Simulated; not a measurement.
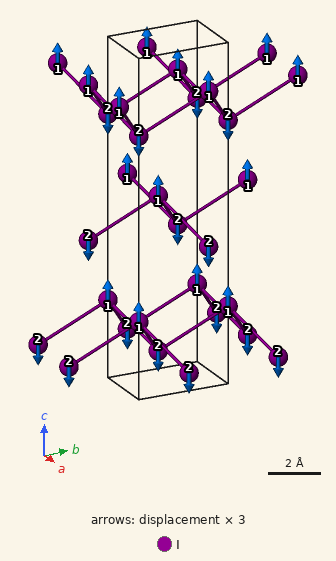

A relaxation of solid I (built on the grey arsenic (A7)_166 type) (coarse preliminary run). The starting structure is drawn; blue arrows show the displacements (the part carried along by the change of the cell is left out), 3 times their true length.

The picture is a ball-and-stick view of the conventional cell (3 times the calculation's cell), seen slightly off an axis. Lengths and directions refer to the drawn axes.

Case: grey arsenic (A7) type (R-3m, No. 166).

Theory: DFT PBE, scalar-relativistic, plane waves, PAW. Settings: plane-wave cutoff 420 eV; k-point mesh 6 × 6 × 6; occupations gaussian; smearing width 0.1 eV; no spin polarisation; cell and atoms relaxed; force threshold 0.04 eV/Å; at most 70 steps.

Question: What happened in the run?

Answer: The largest moves relative to the cell, 0.28 Å, are those of I1 and I2. I2 goes along −c. The drawn cell changes as follows: a = b 4.886 → 4.868 Å (−0.4 %), c 13.591 → 12.279 Å (−9.7 %); the volume changes by −10.3 %. Near-neighbour distances that change, for instance: I1–I2 4.028 → 3.474 Å, I1–I2 (another image) 3.270 → 3.479 Å. The space group stays R-3m (No. 166). The energy falls by 0.402 eV per cell of the calculation in 3 accepted moves (4 points after the start). Largest force component: 0.76 eV/Å at the start, 0.011 eV/Å at the end. Pressure: 0.24 GPa at the start and −0.24 GPa at the end. The SCF was repeated once at an unchanged geometry on a basis and grid sized afresh for the cell, which shifted the energy by 0.8 meV per cell of the calculation at most.

Timing: the PBE cell relaxation behind this (2 atoms in its input) took 11 s on one thread (processor not recorded). The program was a development build.
